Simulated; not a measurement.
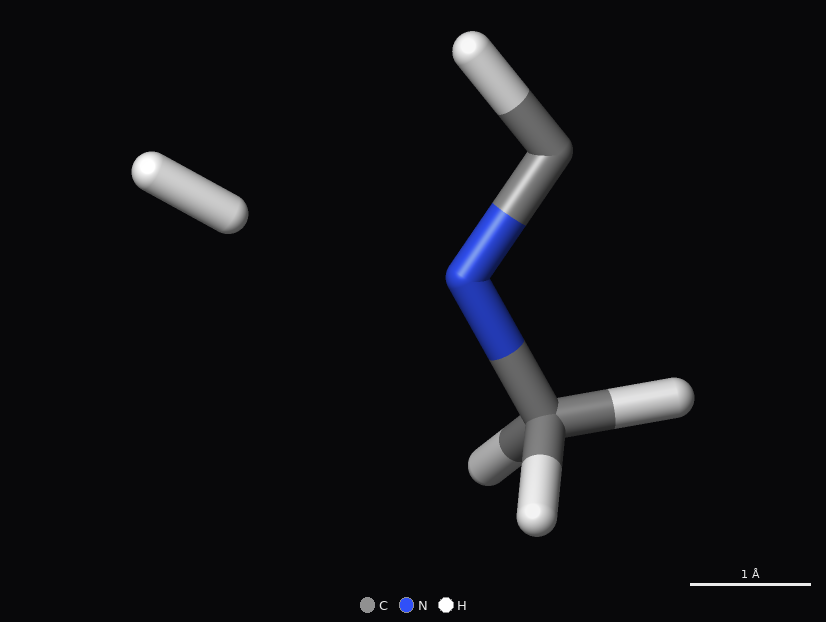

Source: calculation with the program.

Every bond is drawn as one stick, whatever its order.

The species has charge −1 and is a spin singlet.

Which formula does it have?

C₂H₆N⁻, 9 atoms: 2 carbon, 6 hydrogen and 1 nitrogen. Judged by distances it falls into 2 fragments: C2H4N, H2.

What is the point group of this geometry?

Cs.

How many atoms are distinct by symmetry?

8: 1 C, 1 C, 1 N, 2 H, 1 H, 1 H, 1 H, 1 H.

How many bonds of each kind are drawn?

4 C–H, 2 C–N, 1 H–H. Sticks follow a distance rule.

Run time: the PBE0-D4/def2-TZVPD run behind this (9 atoms in its input) needed 18 s (wall time) on 2 threads of Arm Neoverse V2. The host was shared with other jobs. The program was a development build.
